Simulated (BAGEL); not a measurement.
# CH5AlFN (SMILES C[NH][AlH][F]): HF/def2-SVP (density fitting with qzvpp-jkfit)

What is the vertical ionisation energy of CH5AlFN at HF/def2-SVP (density fitting with qzvpp-jkfit)? 

The calculation is run with BAGEL 1.2.2.

1 further run of the same task is left out (set aside as unsound or not needed).

### 1 The system as given

CH5AlFN: 9 atoms, total charge 0, spin state singlet. SMILES: `C[NH][AlH][F]`. Geometry: relaxed at PBE0-D4/def2-TZVP. This is one conformer, not always the lowest.

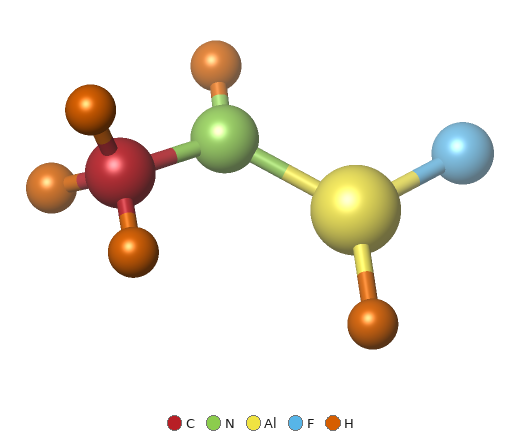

The structure, seen from a chosen angle (carbon red, nitrogen green, aluminium yellow, fluorine blue, hydrogen orange).

### 2 A single-point energy at HF/def2-SVP (density fitting with qzvpp-jkfit)

hf.json reads:

```json
{ "bagel": [

{
  "title": "molecule",
  "basis": "svp",
  "df_basis": "qzvpp-jkfit",
  "angstrom": "true",
  "geometry": [
    { "atom": "C", "xyz": [      -0.498500,       0.834500,      -0.836100 ] },
    { "atom": "N", "xyz": [      -0.009500,      -0.442400,      -0.359300 ] },
    { "atom": "Al", "xyz": [       0.650300,      -0.801700,       1.230200 ] },
    { "atom": "F", "xyz": [       1.143100,      -2.349500,       1.529300 ] },
    { "atom": "H", "xyz": [      -1.557500,       0.796500,      -1.116400 ] },
    { "atom": "H", "xyz": [      -0.401400,       1.589000,      -0.050800 ] },
    { "atom": "H", "xyz": [       0.064700,       1.198400,      -1.703100 ] },
    { "atom": "H", "xyz": [      -0.081000,      -1.165900,      -1.058800 ] },
    { "atom": "H", "xyz": [       0.778300,       0.294800,       2.347800 ] }
  ]
},

{ "title": "hf" },

{ "title": "print", "file": "orbitals.molden", "orbitals": "true" }

]}
```

Started as:

```sh
$ BAGEL_NUM_THREADS=1 BAGEL hf.json > hf.out
```

Output:

```text
* using 1 threads per process

  ===============================================================
  ===============================================================

  *** Geometry ***

  { "atom" : "C", "xyz" : [     -0.942028,      1.576976,     -1.580000 ] },
  { "atom" : "N", "xyz" : [     -0.017952,     -0.836015,     -0.678979 ] },
  { "atom" : "Al", "xyz" : [      1.228889,     -1.514993,      2.324741 ] },
  { "atom" : "F", "xyz" : [      2.160146,     -4.439912,      2.889958 ] },
  { "atom" : "H", "xyz" : [     -2.943248,      1.505167,     -2.109690 ] },
  { "atom" : "H", "xyz" : [     -0.758536,      3.002775,     -0.095998 ] },
  { "atom" : "H", "xyz" : [      0.122265,      2.264648,     -3.218393 ] },
  { "atom" : "H", "xyz" : [     -0.153068,     -2.203232,     -2.000842 ] },
  { "atom" : "H", "xyz" : [      1.470774,      0.557091,      4.436699 ] },

  Number of auxiliary basis functions:      447

  Since a DF basis is specified, we compute 2- and 3-index integrals:
    o Being stored without compression. Storage requirement is 0.026 GB

  Number of basis functions:       85
  Number of electrons      :       40

    * METHOD: MOLECULE                             0.19

  *** RHF ***

  === Nuclear Repulsion ===
   155.7231242764

      * DIIS with orbital gradients will be used.

  === RHF iteration (svp) ===
      0       -436.19813097          0.02113189           0.06
      1       -436.36945506          0.01356565           0.06
      2       -436.45606704          0.00136093           0.06
      3       -436.45746098          0.00026839           0.06
      4       -436.45750347          0.00007964           0.06
      5       -436.45750793          0.00002006           0.06
      6       -436.45750835          0.00001014           0.06
      7       -436.45750843          0.00000284           0.06
      8       -436.45750844          0.00000130           0.06
      9       -436.45750845          0.00000040           0.06
     10       -436.45750845          0.00000013           0.06
     11       -436.45750845          0.00000005           0.06
     12       -436.45750845          0.00000002           0.06
     13       -436.45750845          0.00000001           0.06
    * SCF iteration converged.

    * Permanent dipole moment:
           (    0.338074,    -0.569899,     0.545832) a.u.

    * METHOD: HF                                   1.00

    * METHOD: PRINT                                0.01

  ===============================================================
```

Run time: 1.4 s. Hardware: 1 thread of Arm Neoverse V2, shared host; peak memory 0.11 GiB.

### 3 The doublet cation at the same level

input.json reads:

```json
{ "bagel": [

{
  "title": "molecule",
  "basis": "svp",
  "df_basis": "qzvpp-jkfit",
  "angstrom": true,
  "geometry": [
    { "atom": "C", "xyz": [      -0.498500,       0.834500,      -0.836100 ] },
    { "atom": "N", "xyz": [      -0.009500,      -0.442400,      -0.359300 ] },
    { "atom": "Al", "xyz": [       0.650300,      -0.801700,       1.230200 ] },
    { "atom": "F", "xyz": [       1.143100,      -2.349500,       1.529300 ] },
    { "atom": "H", "xyz": [      -1.557500,       0.796500,      -1.116400 ] },
    { "atom": "H", "xyz": [      -0.401400,       1.589000,      -0.050800 ] },
    { "atom": "H", "xyz": [       0.064700,       1.198400,      -1.703100 ] },
    { "atom": "H", "xyz": [      -0.081000,      -1.165900,      -1.058800 ] },
    { "atom": "H", "xyz": [       0.778300,       0.294800,       2.347800 ] }
  ]
},

{ "title": "uhf", "charge": 1, "nopen": 1 },

{ "title": "print", "file": "orbitals.molden", "orbitals": true }

]}
```

Started as:

```sh
$ BAGEL_NUM_THREADS=1 BAGEL input.json > input.out
```

Output:

```text
* using 1 threads per process

  ===============================================================
  ===============================================================

  *** Geometry ***

  { "atom" : "C", "xyz" : [     -0.942028,      1.576976,     -1.580000 ] },
  { "atom" : "N", "xyz" : [     -0.017952,     -0.836015,     -0.678979 ] },
  { "atom" : "Al", "xyz" : [      1.228889,     -1.514993,      2.324741 ] },
  { "atom" : "F", "xyz" : [      2.160146,     -4.439912,      2.889958 ] },
  { "atom" : "H", "xyz" : [     -2.943248,      1.505167,     -2.109690 ] },
  { "atom" : "H", "xyz" : [     -0.758536,      3.002775,     -0.095998 ] },
  { "atom" : "H", "xyz" : [      0.122265,      2.264648,     -3.218393 ] },
  { "atom" : "H", "xyz" : [     -0.153068,     -2.203232,     -2.000842 ] },
  { "atom" : "H", "xyz" : [      1.470774,      0.557091,      4.436699 ] },

  Number of auxiliary basis functions:      447

  Since a DF basis is specified, we compute 2- and 3-index integrals:
    o Being stored without compression. Storage requirement is 0.026 GB

  Number of basis functions:       85
  Number of electrons      :       40

    * METHOD: MOLECULE                             0.19

  *** Open-shell HF ***

  === Nuclear Repulsion ===
   155.7231242764

      * DIIS with orbital gradients will be used.

  === UHF iteration (svp) ===
      0       -435.94010144          0.03405015           0.12
      1       -436.08523018          0.02185010           0.12
      2       -436.13001725          0.01343631           0.12
      3       -436.15599627          0.00193553           0.12
      4       -436.15844364          0.00073983           0.12
      5       -436.15885743          0.00027481           0.12
      6       -436.15891139          0.00004656           0.12
      7       -436.15891590          0.00001305           0.12
      8       -436.15891681          0.00000530           0.12
      9       -436.15891727          0.00000270           0.12
     10       -436.15891741          0.00000149           0.12
     11       -436.15891747          0.00000058           0.12
     12       -436.15891748          0.00000017           0.12
     13       -436.15891748          0.00000009           0.13
     14       -436.15891748          0.00000003           0.12
     15       -436.15891748          0.00000002           0.12
     16       -436.15891748          0.00000001           0.12
     17       -436.15891748          0.00000001           0.12
    * SCF iteration converged.

    * S^2 (UHF) is 0.7606

    * Permanent dipole moment:
           (    1.021138,    -1.439112,     1.845225) a.u.

    * METHOD: UHF                                  2.37

    * METHOD: PRINT                                0.01

  ===============================================================
```

It took 2.7 s on 1 thread of Arm Neoverse V2, shared host; peak memory 0.11 GiB.

### 4 What came out

At HF/def2-SVP (density fitting with qzvpp-jkfit):

| quantity | value |
| --- | --- |
| singlet CH5AlFN: total energy | -436.45751 Eh |
| singlet CH5AlFN: dipole moment | 2.18 D |
| singlet CH5AlFN: HOMO energy | -10.30 eV |
| singlet CH5AlFN: LUMO energy | 2.78 eV |
| singlet CH5AlFN: HOMO–LUMO gap | 13.08 eV |
| doublet cation: total energy | -436.15892 Eh |
| doublet cation: ⟨S²⟩ | 0.761 |
| vertical ionisation energy (to the doublet cation) | 8.125 eV |

In words: The vertical ionisation energy comes to 8.13 eV (784 kJ/mol). The negative HOMO energy of the first species, 10.30 eV, lies 2.17 eV above that difference.
